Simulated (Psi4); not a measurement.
# C2H2ClSi (SMILES C#C[SiH]Cl) at UDSD-PBEP86/6-311+G(d,p) (density fitting for correlation)

What is the vertical electron affinity of C2H2ClSi at UDSD-PBEP86/6-311+G** (density fitting for correlation)? 

The results are computed with Psi4 1.11.

1 further run of the same task is left out (set aside as unsound or not needed).

## Step 1: Starting point

C2H2ClSi: 6 atoms, total charge 0, spin state doublet. As SMILES, `C#C[SiH]Cl`. Geometry: relaxed at PBE0-D4/def2-TZVP.

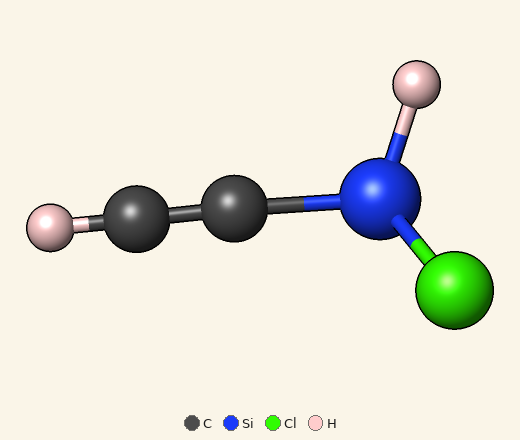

Viewed from a chosen angle; carbon dark grey, silicon blue, chlorine green, hydrogen pink.

## Step 2: The energy at UDSD-PBEP86/6-311+G(d,p) (density fitting for correlation)

Input file input.json:

```json
{
  "schema_name": "qcschema_input",
  "schema_version": 1,
  "molecule": {
    "schema_name": "qcschema_molecule",
    "schema_version": 2,
    "symbols": ["C", "C", "Si", "Cl", "H", "H"],
    "geometry": [1.35077623, 1.21547184, -2.82022727, 0.64023921, 0.32824543, -0.83790456, -0.10601364, -1.1950628, 2.1176271, -3.42758524, -3.16831482, 1.83473509, 1.95170914, 2.0161488, -4.56897982, -0.32975721, 0.68256908, 4.18706617],
    "molecular_charge": 0,
    "molecular_multiplicity": 2,
    "fix_symmetry": "c1"
  },
  "driver": "energy",
  "model": {
    "method": "dsd-pbep86",
    "basis": "6-311+G**"
  },
  "keywords": {
    "reference": "uks",
    "puream": true,
    "e_convergence": 1e-09,
    "d_convergence": 1e-08,
    "scf_type": "pk",
    "dft_radial_points": 99,
    "dft_spherical_points": 590,
    "num_frozen_docc": 12,
    "maxiter": 200
  }
}
```

Run with:

```
psi4 --qcschema input.json -n 1 --memory 1600MB
```

stdout:

```text
[...]
  Running in c1 symmetry.
[...]
  Nuclear repulsion =  164.545353986062878
[...]
  Multiplicity = 2
[...]
  Nalpha       = 23
  Nbeta        = 22
[...]
    Number of basis functions: 116
[...]
   @UKS iter   1:  -825.86035482095917   -6.60928e-01   4.49221e-03 ADIIS/DIIS
[...]
   @UKS iter  18:  -826.02735560591168   -2.47837e-11   7.82049e-09 DIIS
[...]
   @S^2 Observed:                7.682614495E-01
[...]
    Orbital Energies [Eh]
    ---------------------
    Alpha Occupied:
       1A   -103.686783     2A    -67.908232     3A    -10.894666
       4A    -10.869233     5A    -10.186062     6A     -7.752622
       7A     -7.748916     8A     -7.748002     9A     -5.896423
      10A     -4.092265    11A     -4.085986    12A     -4.084202
      13A     -1.022013    14A     -0.959242    15A     -0.731646
      16A     -0.664819    17A     -0.537526    18A     -0.503078
      19A     -0.458950    20A     -0.425798    21A     -0.406078
      22A     -0.390355    23A     -0.305734
    Alpha Virtual:
      24A      0.028518    25A      0.034301    26A      0.052153
[...]
  @UKS Final Energy:  -826.02735560591168
   => Energetics <=
    Nuclear Repulsion Energy =            164.5453539860628780
    One-Electron Energy =               -1466.6472549418565450
    Two-Electron Energy =                 493.2979094533693569
    DFT Exchange-Correlation Energy =     -17.2233641034875049
    Empirical Dispersion Energy =           0.0000000000000000
    VV10 Nonlocal Energy =                  0.0000000000000000
    Total Energy =                       -826.0273556059116800
[...]
 Multipole Moments:
 ------------------------------------------------------------------------------------
     Multipole            Electronic (a.u.)      Nuclear  (a.u.)        Total (a.u.)
 ------------------------------------------------------------------------------------
 L = 1.  Multiply by 2.5417464519 to convert [e a0] to [Debye]
 Dipole X            :         -2.3696785            3.0317661            0.6620876
 Dipole Y            :         -3.1384502            3.5776988            0.4392486
 Dipole Z            :          1.2742458           -1.5156697           -0.2414240
 Magnitude           :                                                    0.8304125
[...]
```

The result, in JSON:

```text
{
 "driver": "energy",
 "model": {
  "method": "dsd-pbep86",
  "basis": "6-311+G**"
 },
 "success": true,
 "return_result": -826.2810830191553,
 "properties": {
  "calcinfo_nbasis": 116,
  "calcinfo_nmo": 116,
  "calcinfo_nalpha": 23,
  "calcinfo_nbeta": 22,
  "calcinfo_natom": 6,
  "nuclear_repulsion_energy": 164.54535398606288,
  "return_energy": -826.2810830191553,
  "scf_one_electron_energy": -1466.6472549418565,
  "scf_two_electron_energy": 493.29790945336936,
  "scf_xc_energy": -17.223364103487505,
  "scf_dipole_moment": [0.6620876366484336, 0.4392485617869304, -0.24142397071063693],
  "scf_total_energy": -826.0273556059117,
  "scf_iterations": 18
 }
}
```

It took 42 s on 1 thread of Intel Xeon Platinum 8259CL at 2.50GHz (Skylake/Cascade Lake), shared host; peak memory 0.67 GiB.

## Step 3: The singlet anion

Input file calc.py:

```python
import psi4

psi4.set_memory('1600 MB')
psi4.set_num_threads(1)
psi4.core.set_output_file('psi4.out', False)

m = psi4.geometry("""
-1 1
C      0.714800     0.643200    -1.492400
C      0.338800     0.173700    -0.443400
Si    -0.056100    -0.632400     1.120600
Cl    -1.813800    -1.676600     0.970900
H      1.032800     1.066900    -2.417800
H     -0.174500     0.361200     2.215700
units angstrom
symmetry c1
""")

psi4.set_options({
    'puream': True,
    'e_convergence': 1e-09,
    'd_convergence': 1e-08,
    'scf_type': 'pk',
    'dft_radial_points': 99,
    'dft_spherical_points': 590,
    'num_frozen_docc': 12,
})

result = psi4.energy('dsd-pbep86/6-311+G**')
print('E =', round(result, 9))
for k, v in sorted(psi4.core.scalar_variables().items()):
    print(f'{k:45s} {v:18.10f}')
```

Run with:

```
python calc.py
```

psi4.out:

```text
[...]
  Running in c1 symmetry.
[...]
  Nuclear repulsion =  164.545353785320231
[...]
  Multiplicity = 1
[...]
  Nalpha       = 23
  Nbeta        = 23
[...]
    Number of basis functions: 116
[...]
   @RKS iter   1:  -825.81431069095811   -6.14884e-01   5.37405e-03 ADIIS/DIIS
[...]
   @RKS iter  14:  -826.05590860733844   -6.25278e-12   5.00546e-09 DIIS
[...]
    Orbital Energies [Eh]
    ---------------------
    Doubly Occupied:
       1A   -103.493425     2A    -67.647242     3A    -10.692167
       4A    -10.688524     5A     -9.993796     6A     -7.559752
       7A     -7.556525     8A     -7.556109     9A     -5.637809
      10A     -3.829878    11A     -3.827932    12A     -3.826161
      13A     -0.828059    14A     -0.769112    15A     -0.531425
      16A     -0.461596    17A     -0.333858    18A     -0.298288
      19A     -0.261787    20A     -0.236422    21A     -0.214169
      22A     -0.204557    23A     -0.028386
[...]
  @RKS Final Energy:  -826.05590860733844
   => Energetics <=
    Nuclear Repulsion Energy =            164.5453537853202306
    One-Electron Energy =               -1475.9600092222169678
    Two-Electron Energy =                 502.6535659000256828
    DFT Exchange-Correlation Energy =     -17.2948190704673799
    Empirical Dispersion Energy =           0.0000000000000000
    VV10 Nonlocal Energy =                  0.0000000000000000
    Total Energy =                       -826.0559086073384378
[...]
 Multipole Moments:
 ------------------------------------------------------------------------------------
     Multipole            Electronic (a.u.)      Nuclear  (a.u.)        Total (a.u.)
 ------------------------------------------------------------------------------------
 L = 1.  Multiply by 2.5417464519 to convert [e a0] to [Debye]
 Dipole X            :         -3.8926449            3.0317662           -0.8608787
 Dipole Y            :         -3.1697684            3.5776988            0.4079303
 Dipole Z            :          0.7633671           -1.5156697           -0.7523026
 Magnitude           :                                                    1.2138693
[...]
```

Standard output:

```text
E = -826.323927438
CURRENT ENERGY                                   -826.3239274381
CURRENT REFERENCE ENERGY                         -826.0559086073
DD SOLVATION ENERGY                                 0.0000000000
DFT FUNCTIONAL TOTAL ENERGY                      -826.0559086073
DFT TOTAL ENERGY                                 -826.3239274381
DFT VV10 ENERGY                                     0.0000000000
DFT XC ENERGY                                     -17.2948190705
DOUBLE-HYBRID CORRECTION ENERGY                    -0.2680188308
DSD-PBEP86 DOUBLE-HYBRID CORRECTION ENERGY         -0.2680188308
DSD-PBEP86 TOTAL ENERGY                          -826.3239274381
GRID ELECTRONS ALPHA                               23.0000000791
GRID ELECTRONS BETA                                23.0000000791
GRID ELECTRONS TOTAL                               46.0000001582
NUCLEAR REPULSION ENERGY                          164.5453537853
ONE-ELECTRON ENERGY                             -1475.9600092222
PCM POLARIZATION ENERGY                             0.0000000000
PE ENERGY                                           0.0000000000
SCF ITERATION ENERGY                             -826.0559086073
SCF ITERATIONS                                     14.0000000000
SCF TOTAL ENERGY                                 -826.0559086073
TWO-ELECTRON ENERGY                               502.6535659000
XC GRID RADIAL POINTS                              99.0000000000
XC GRID SPHERICAL POINTS                          590.0000000000
XC GRID TOTAL POINTS                           338752.0000000000
```

Run time: 26 s. Hardware: 1 thread of Intel Xeon Platinum 8259CL at 2.50GHz (Skylake/Cascade Lake), shared host; peak memory 0.67 GiB.

## Step 4: What came out

At UDSD-PBEP86/6-311+G** (density fitting for correlation), 12 core orbitals frozen:

```
                                                                  quantity          value
                                            doublet C2H2ClSi: total energy  -826.28108 Eh
doublet C2H2ClSi: HOMO energy (SCF part's orbitals) (highest over α and β)       -8.32 eV
 doublet C2H2ClSi: LUMO energy (SCF part's orbitals) (lowest over α and β)       -0.89 eV
                                                    doublet C2H2ClSi: ⟨S²⟩          0.768
                                               singlet anion: total energy  -826.32393 Eh
                          singlet anion: HOMO energy (SCF part's orbitals)       -0.77 eV
                          singlet anion: LUMO energy (SCF part's orbitals)        4.10 eV
      singlet anion: HOMO–LUMO gap (to an unbound level, set by the basis)        4.87 eV
                         vertical electron affinity (to the singlet anion)       1.166 eV
```

What this shows: At fixed nuclei the extra electron is bound by 1.17 eV (27 kcal/mol).
